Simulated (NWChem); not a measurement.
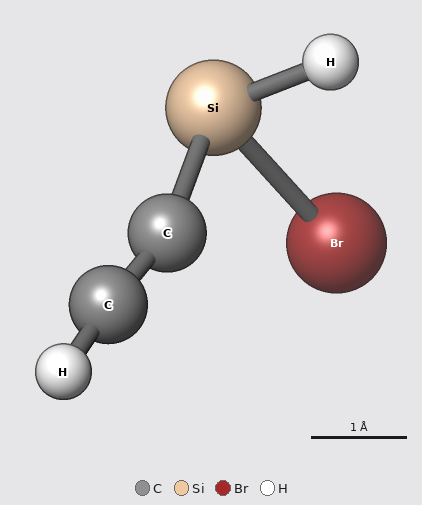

*The structure (ball-and-stick view, seen at a tilt).*

# Run report: C$_{2}$H$_{2}$BrSi (charge −1), energy and gradient calculation

System: C$_{2}$H$_{2}$BrSi, charge −1, SMILES C#C[SiH-]Br.
Method: HF/3-21G, RHF (NWChem 7.3.0).

The geometry comes from this level: GFN2-xTB.

## Input
```python
from ase import Atoms
from ase.calculators.nwchem import NWChem

system = Atoms(['C', 'C', 'Si', 'Br', 'H', 'H'], positions=[
    [0.896390, 0.502490, -1.409070],
    [0.336010, 0.295880, -0.360090],
    [-0.054080, 0.015640, 1.440750],
    [-1.124940, -2.199870, 1.223400],
    [1.318310, 0.655140, -2.366840],
    [-1.371680, 0.730720, 1.471860],
])

calc = NWChem(
    label='input',
    theory='scf',
    memory='2200 mb',
    basis='3-21G',
    basispar='spherical bse',
    charge=-1,
    scf={'nopen': '0', 'rhf': None, 'thresh': '1e-08', 'maxiter': '80'},
)
system.calc = calc

forces = system.get_forces()
e = system.get_potential_energy()
print(f"E = {e:.6f} eV")
print("forces (eV/A):")
for s, f in zip(system.symbols, forces):
    print(f"{s:2s} {f[0]:10.5f} {f[1]:10.5f} {f[2]:10.5f}")
print("dipole (e A):", system.get_dipole_moment().round(4))
```

## File input.nwi
```
title "input"

permanent_dir input

scratch_dir input

start input

geometry units angstrom nocenter noautosym noautoz
  C  8.9639000000000002e-01 5.0248999999999999e-01 -1.4090700000000000e+00
  C  3.3600999999999998e-01 2.9587999999999998e-01 -3.6009000000000002e-01
  Si -5.4080000000000003e-02 1.5640000000000001e-02 1.4407500000000000e+00
  Br -1.1249400000000001e+00 -2.1998700000000002e+00 1.2234000000000000e+00
  H  1.3183100000000001e+00 6.5513999999999994e-01 -2.3668399999999998e+00
  H  -1.3716800000000000e+00 7.3072000000000004e-01 1.4718599999999999e+00
end

charge -1

memory 2200 mb

basis spherical bse noprint
   * library 3-21G
end

scf
  nopen 0
  rhf
  thresh 1e-08
  maxiter 80
end

task scf gradient
```

Hardware: 1 thread of Intel Xeon (Granite Rapids), 16 GiB of memory available, shared host.

Launch command:
```bash
export ASE_NWCHEM_COMMAND="nwchem PREFIX.nwi > PREFIX.nwo"
python run.py
```

## Log
```
E = -79563.939054 eV
forces (eV/A):
C    -0.69888   -0.11369   -0.11277
C     1.27645    0.38381   -1.50389
Si    0.27459    0.23258    1.39050
Br   -0.37291   -0.88492   -0.05163
H    -0.02587    0.00638    0.32077
H    -0.45344    0.37579   -0.04299
dipole (e A): [ 0.4425  0.9323 -1.1589]
```

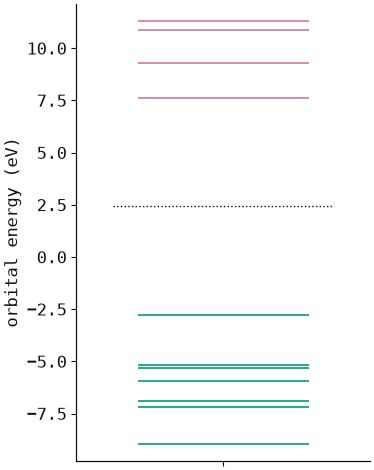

*Orbital energies near the frontier; the dotted line parts filled from empty levels, and levels within 0.02 eV of each other stand side by side.*

Highest filled −2.76 eV, lowest empty 7.61 eV, 10.37 eV apart.

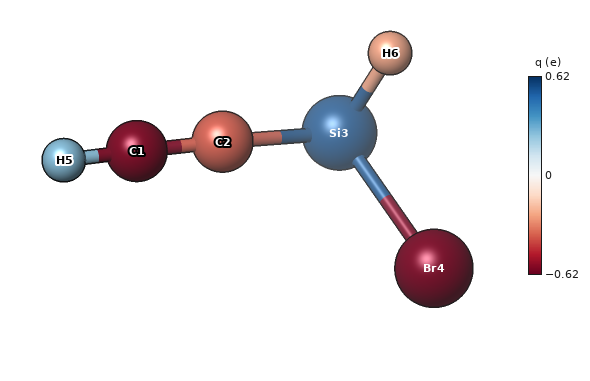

*Mulliken charges, as the colour of each atom (ball-and-stick view, seen at a tilt; atoms are numbered from 1 in the order of the input).*

By element: C −0.58 to −0.38, Si +0.55, Br −0.59 and H −0.26 to +0.26 e.

## Summary

- outcome: converged
- total energy: −2923.920854 hartree
- basis functions: 57
- largest force: 2.010 eV/Å
- HOMO: −2.76 eV
- LUMO: 7.61 eV
- wall time: 4.2 s
- peak memory: 0.094 GiB
